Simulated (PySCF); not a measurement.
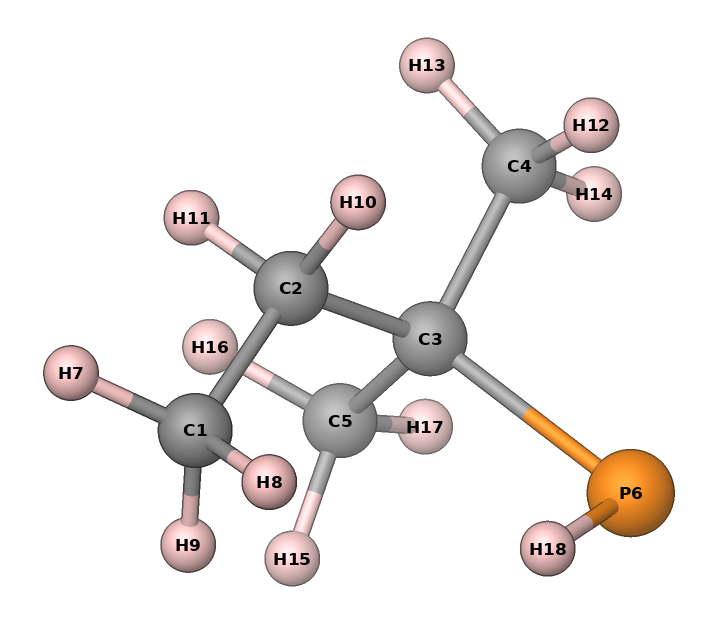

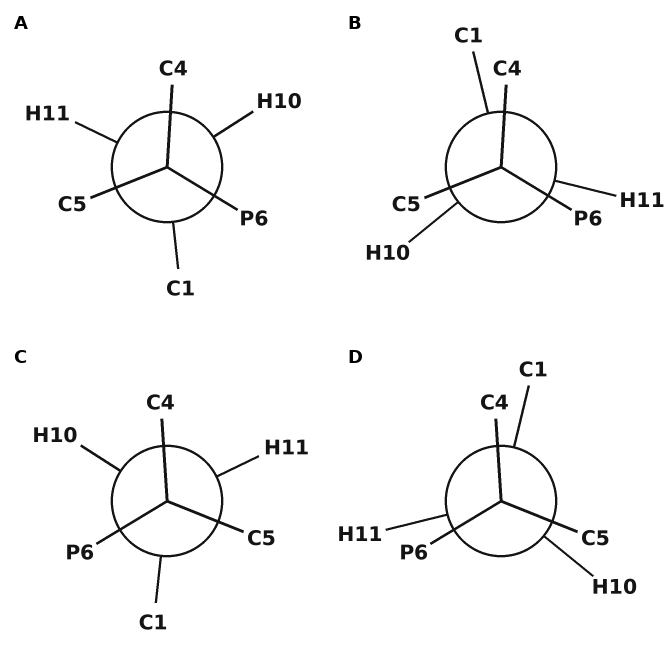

Distant atoms are faded towards the background colour. Bonds that would overlap in a projection are set slightly apart. State: charge −1, singlet. Geometry: a frame of a GFN2-xTB molecular-dynamics simulation, not a minimum.

**Which Newman projection shows the view along C3–C2, with C3 in front?**

C. The torsion angle P6–C3–C2–C1 is −52°, synclinal (gauche).

Timing: the PBE0/pcSseg-1 NMR shielding run behind this (18 atoms in its input) took 54 s of wall time on one thread (processor not recorded).
